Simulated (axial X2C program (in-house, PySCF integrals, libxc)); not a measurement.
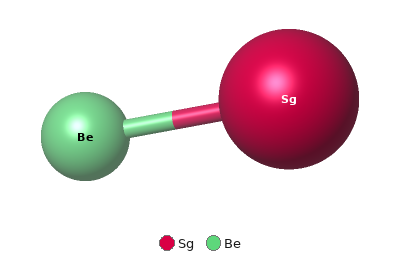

**Figure 1.** The molecule at the reference distance of 2.279 Å.

# Relativistic diatomic calculation for SgBe

System: SgBe, single determinant with Ω = 3.
Method: HF, two-component X2C with atomic mean-field Coulomb and Gaunt terms, Sg dyall-cv3z, Be dyall-cv3z (cores contracted) (axial X2C program (in-house, PySCF integrals, libxc)).

**The input**
```
{"zs": [106, 4], "q": 0, "bas": ["dyall-cv3z", "dyall-cv3z"], "levels": ["PBE0", "HF", "PBEsol"], "cc": true, "r0": 2.45, "thr": -1.0, "nmax": 90, "npts": 10, "nst": 2, "ntry": 6}
```

The line is the task of a batch: nuclear charges, charge, bases, the levels to run, a first guess of the distance and further settings. This report covers HF with spin-orbit coupling. The log is that of the reference distance 2.279 Å.

Hardware: 1 CPU thread, shared host.

Launched within a batch (the task file carries these settings):
```bash
python <driver script> task.json out
```

**The program's output**
```
two-component X2C + atomic mean field  HF
basis functions 276  fitting functions 1190  grid points 5080
iter        total energy     max residual
   1     -40668.746488899     2.48e+00
   2     -40668.796611450     1.56e-02
   3     -40668.799351272     5.25e-03
   4     -40668.800479618     3.55e-03
   5     -40668.801345456     3.52e-03
   6     -40668.802651066     2.16e-03
   7     -40668.803005392     1.54e-03
   8     -40668.803276740     8.04e-04
   9     -40668.803408052     6.41e-04
  10     -40668.803495880     5.21e-04
  11     -40668.803547404     3.87e-04
  12     -40668.803575439     2.18e-04
  13     -40668.803583364     5.74e-05
  14     -40668.803584292     3.43e-05
  15     -40668.803584518     2.31e-05
  16     -40668.803584629     1.56e-05
  17     -40668.803584681     1.18e-05
  18     -40668.803584702     8.69e-06
  19     -40668.803584709     5.88e-06
  20     -40668.803584714     3.37e-06
  21     -40668.803584717     2.45e-06
  22     -40668.803584718     1.37e-06
converged
one-electron -55023.25417045  Coulomb 14940.40320759  exact exchange -633.43292513  xc functional 0.00000000  nuclear repulsion 98.45157412  atomic mean-field constant -50.97127086
correlated 8  virtual 322  natural virtual 90  E(MP2) -0.128562387  MP2 remainder -0.004018986
iter   CCSD correlation   residual
   1     -0.134573383   1.28e-01
   2     -0.141099817   7.04e-02
   3     -0.143612308   3.77e-02
   4     -0.144780711   2.03e-02
   5     -0.145249765   8.64e-03
   6     -0.145305116   3.87e-03
   7     -0.145339971   2.05e-03
   8     -0.145345421   1.06e-03
   9     -0.145344409   5.16e-04
  10     -0.145343262   2.53e-04
  11     -0.145344414   1.40e-04
  12     -0.145344712   7.60e-05
  13     -0.145345280   4.11e-05
  14     -0.145345481   2.17e-05
  15     -0.145345776   1.16e-05
  16     -0.145345945   5.87e-06
  17     -0.145346046   3.28e-06
  18     -0.145346086   1.98e-06
  19     -0.145346093   1.11e-06
(T) -0.009125328268144668  T1 0.0842  D1 0.1691  max T2 0.070
```

**The points of the curve**

| R (Å) | E (hartree) | dipole (D; origin at the first atom, positive when the second is positive) | highest filled (eV) | lowest empty (eV) |
| --- | --- | --- | --- | --- |
| 1.983 | −40668.775443 | −2.74 | −7.08 | −0.06 |
| 2.074 | −40668.789656 | −2.76 | −7.14 | −0.08 |
| 2.142 | −40668.796519 | −2.71 | −7.18 | −0.10 |
| 2.211 | −40668.800965 | −2.61 | −7.21 | −0.11 |
| 2.279 | −40668.803585 | −2.47 | −7.24 | −0.12 |
| 2.359 | −40668.804881 | −2.29 | −7.24 | −0.12 |
| 2.438 | −40668.804730 | −2.10 | −7.24 | −0.11 |
| 2.541 | −40668.802956 | −1.88 | −7.21 | −0.09 |
| 2.666 | −40668.799134 | −1.64 | −7.16 | −0.05 |
| 2.849 | −40668.792111 | −1.24 | −7.15 | 0.02 |

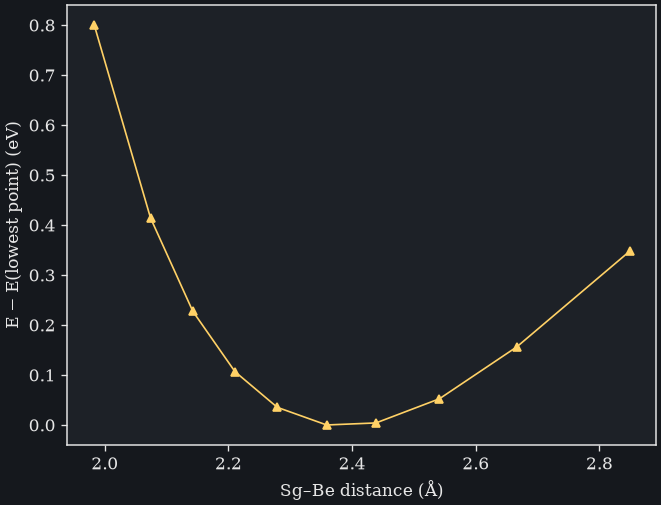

**Figure 2.** Energy at 10 bond lengths, for one set of occupations held fixed; the line joins the points. A polynomial of degree 6 through 9 points gives rₑ = 2.388 Å, ωₑ = 416.0 cm⁻¹, ωₑxₑ = 1.5 cm⁻¹ and Bₑ = 0.3389 cm⁻¹. The minimum lies 0.74 eV below Sg + Be, each computed as one determinant at the same level.

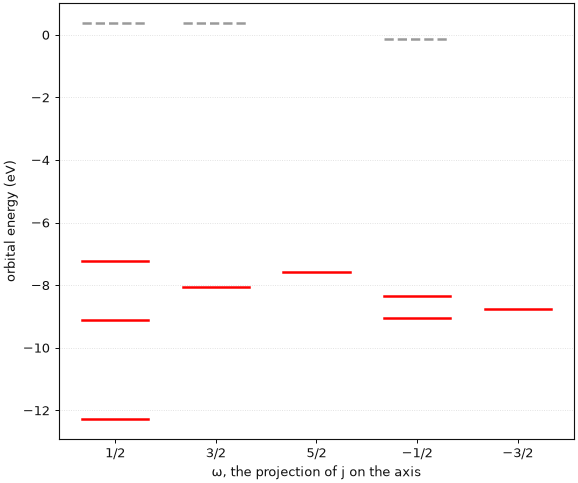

**Figure 3.** Orbital energies near the frontier at 2.28 Å, filled (solid) and empty (dashed). The highest filled spinor (1/2; 45 % Be p, 24 % Be s) lies at −7.24 eV, the lowest empty one (−1/2; 68 % Sg p, 21 % Be p) at −0.12 eV.

**Key numbers**

| quantity | value |
| --- | --- |
| outcome | converged |
| bond length rₑ | 2.388 Å |
| ωₑ | 416.0 cm⁻¹ |
| energy at the minimum | −40668.80497 hartree |
| depth below the fragments | 0.74 eV |
| wall time | 22 s |

**Notes**

Hartree–Fock lacks correlation, so it usually binds too weakly.
